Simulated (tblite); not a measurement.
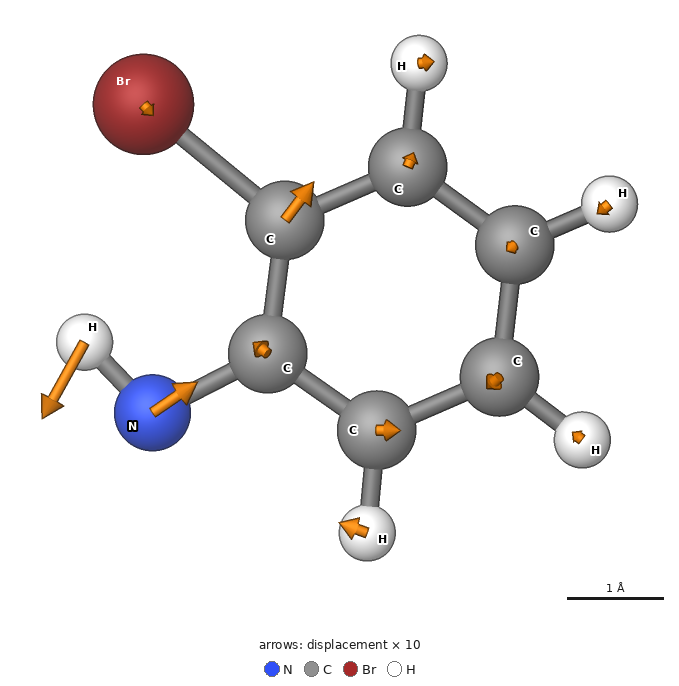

This is a relaxation of C₆H₅BrN (multiplicity 2). The starting structure is drawn; orange arrows show the displacements, magnified 10 times. The two geometries are superimposed by the best rigid fit.

Style: ball-and-stick. Shown face on.

These are results of GFN2-xTB geometry optimisation, gas phase in tblite 0.8.0, not measurements. 

> What happened in the run?

The atom that moves furthest after the best rigid fit is an H atom (0.093 Å). By element the largest moves are H 0.093 Å, N 0.059 Å, C 0.052 Å, Br 0.017 Å. Among the contacts that change: C–N 1.363 → 1.294 Å, C–C 1.393 → 1.435 Å, C–C 1.409 → 1.445 Å, C–C 1.408 → 1.375 Å. Among the angles between lasting bonds that change: C–N–H 106.8° → 114.6°, C–C–H 119.7° → 116.0°, C–C–Br 121.9° → 118.5°. The energy falls by 5.17 kcal/mol in 18 geometry steps.

Timing: the GFN2-xTB geometry optimisation behind this (13 atoms in its input) took 0.1 s of wall time on one thread of Arm Neoverse V2, with a peak memory of 0.18 GiB. The host was shared with other jobs, which can slow a run.
